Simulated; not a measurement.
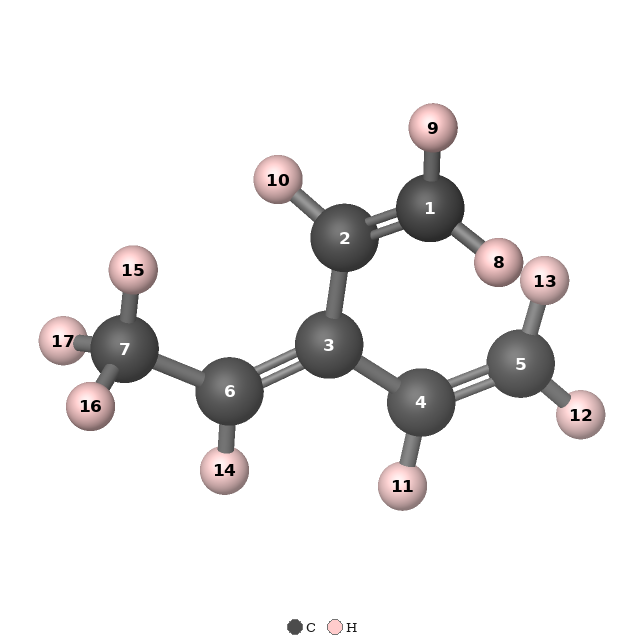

Atoms carry their numbers in the input. The computed structure is the end point of a PBE0-D4/def2-TZVP optimisation. No frequency run is at hand to confirm it as a minimum.

List the bonds and their lengths.

| bond | length (Å) | order |
| --- | --- | --- |
| C1–C2 | 1.330 | double |
| C1–H8 | 1.083 | single |
| C1–H9 | 1.084 | single |
| C2–C3 | 1.470 | single |
| C2–H10 | 1.087 | single |
| C3–C4 | 1.464 | single |
| C3–C6 | 1.346 | double |
| C4–C5 | 1.331 | double |
| C4–H11 | 1.088 | single |
| C5–H12 | 1.083 | single |
| C5–H13 | 1.083 | single |
| C6–C7 | 1.486 | single |
| C6–H14 | 1.088 | single |
| C7–H15 | 1.089 | single |
| C7–H16 | 1.096 | single |
| C7–H17 | 1.095 | single |

The PBE0-D4/def2-TZVP relaxation behind this (17 atoms in its input) took 60 s of wall time on one NVIDIA H100 GPU, with 2 threads of AMD EPYC 7R13. The host and GPU were shared, and the program was a development build.
